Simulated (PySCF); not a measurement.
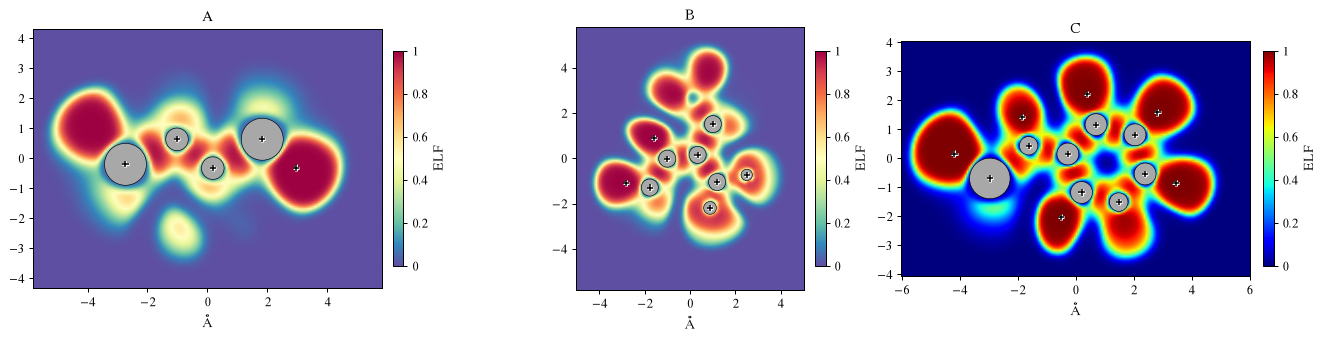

The electron localisation function of 3 systems, each on a plane through atoms (crosses mark nuclei in the plane; grey discs cover the cores).

These are results of PBE0/def2-SVPD, SCF density, gas phase (PySCF 2.14.0), not measurements.

System 1: C$_{3}$H$_{11}$FSi$_{2}$, the plane of atoms Si4, C3 and C5. Geometry: GFN2-xTB.

```tsv
atom	x (Å)	y (Å)	z (Å)
F	0.5896	-2.0739	-0.4184
C	-0.4662	-1.4794	0.2435
C	-0.5324	0.0037	-0.0583
Si	-2.2018	0.7261	0.5234
C	0.6399	0.7591	0.5732
Si	2.3758	0.1827	0.0207
H	-1.3649	-2.0072	-0.0924
H	-0.3054	-1.6672	1.3098
H	-0.4582	0.1086	-1.1465
H	-2.2403	2.1418	0.1610
H	-3.3012	0.0051	-0.1202
H	-2.3027	0.5774	1.9764
H	0.5641	0.6913	1.6614
H	0.5345	1.8182	0.3277
H	3.3043	1.2674	0.3640
H	2.7825	-1.0212	0.7402
H	2.3755	-0.0205	-1.4261
```

System 2: C$_{5}$H$_{8}$N$_{2}$Si (SMILES [SiH3]Nc1cccnc1), the plane of atoms C3, N2 and H12. Geometry: PBE0-D3(BJ)/def2-SVP.

```xyz
16

Si    2.7215   -0.4626   -0.7694
N     1.2364    0.4630   -0.7073
C    -0.0304    0.0167   -0.3806
C    -1.1382    0.8768   -0.3617
C    -2.3865    0.3688   -0.0264
C    -2.5054   -0.9857    0.2845
N    -1.4639   -1.8126    0.2709
C    -0.2730   -1.3314   -0.0496
H     2.6527   -1.5593   -1.7812
H     3.7680    0.5266   -1.1536
H     3.0469   -1.0744    0.5540
H     1.2875    1.4482   -0.9359
H    -1.0132    1.9351   -0.6098
H    -3.2630    1.0205   -0.0059
H    -3.4763   -1.4157    0.5529
H     0.5580   -2.0500   -0.0497
```

System 3: C$_{7}$H$_{11}$FO, the plane of atoms C2, C3 and C4. Geometry: PBE0-D3(BJ)/def2-SVP.

```xyz
20

C     2.6370    0.2953   -0.7990
C     1.1543    0.1420   -0.7585
C     0.3206    0.3274    0.2875
C     0.8942    0.7367    1.5859
O     2.0375    0.8652    1.8873
F    -0.0600    0.9909    2.5065
C    -1.1789    0.1120    0.2130
C    -1.5738   -1.1720    0.9494
C    -1.7307    0.1133   -1.2056
H     3.0058    0.2536   -1.8325
H     2.9665    1.2324   -0.3283
H     3.1297   -0.5065   -0.2243
H     0.6819   -0.1624   -1.6979
H    -1.6413    0.9551    0.7533
H    -2.6674   -1.2995    0.9507
H    -1.1285   -2.0510    0.4565
H    -1.2372   -1.1586    1.9957
H    -1.4335    1.0160   -1.7606
H    -2.8299    0.0783   -1.1802
H    -1.3945   -0.7667   -1.7776
```

> Match each panel to its system.

Panel A is system 1, C$_{3}$H$_{11}$FSi$_{2}$: the plane holds C, Si and H. C–C (1.53 Å): the ELF peaks at about 0.95 between the atoms; a covalent bond. Panel B is system 3, C$_{7}$H$_{11}$FO: the plane holds C, O, F and H. C–O (1.19 Å): the ELF peaks at about 0.85 between the atoms: a short, multiple covalent bond. Panel C is system 2, C$_{5}$H$_{8}$N$_{2}$Si: the plane holds Si, N, C and H. C–N (1.32 Å): the ELF peaks at about 0.90 between the atoms; localised, covalent bonding.

Run times: 3 timed runs behind this (TDDFT PBE0/def2-SVPD; inputs of 16 to 20 atoms) needed 33 s to 3.3 min of wall time each, on one thread of Intel Xeon 6975P-C or Intel Xeon Platinum 8488C. The hosts were shared, so the times are rough.
